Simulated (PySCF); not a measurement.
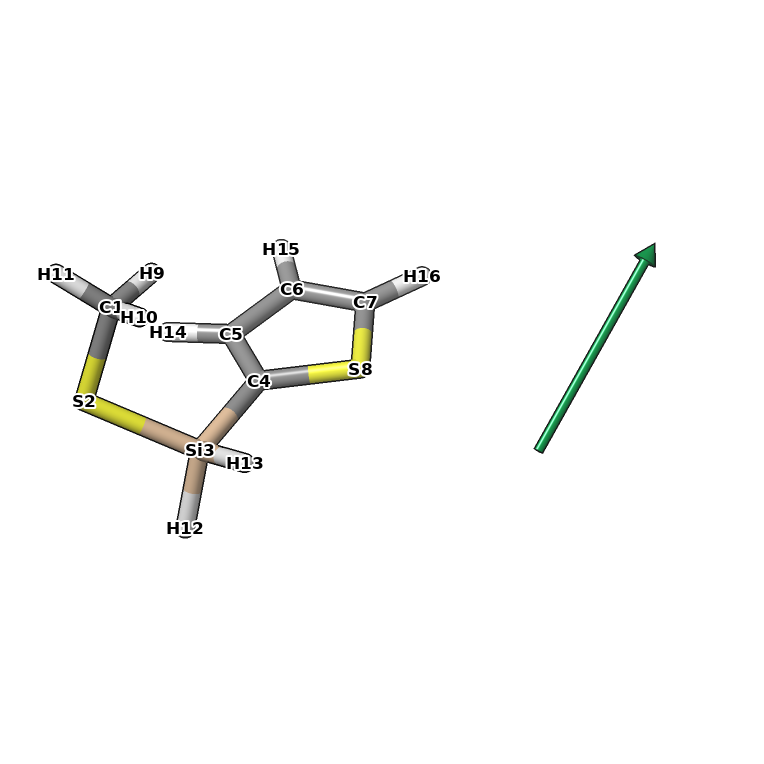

The arrow beside the molecule shows the direction of the dipole moment, from the negative to the positive end (its length means nothing). Computed geometry: PBE0-D3(BJ)/def2-SVP optimisation. No frequency run is at hand to confirm it as a minimum. Level of theory: ωB97X-D/def2-SVPD in benzene (IEF-PCM) (PySCF 2.14.0).

Q: Estimate the dipole moment.

A: 2.36 D; it points from the side of H12 to the side of H16 (the outermost atoms at the two ends).

Time and hardware: the TDDFT wB97X-D/def2-SVPD run behind this (16 atoms in its input) took 26 s on one thread (processor not recorded).
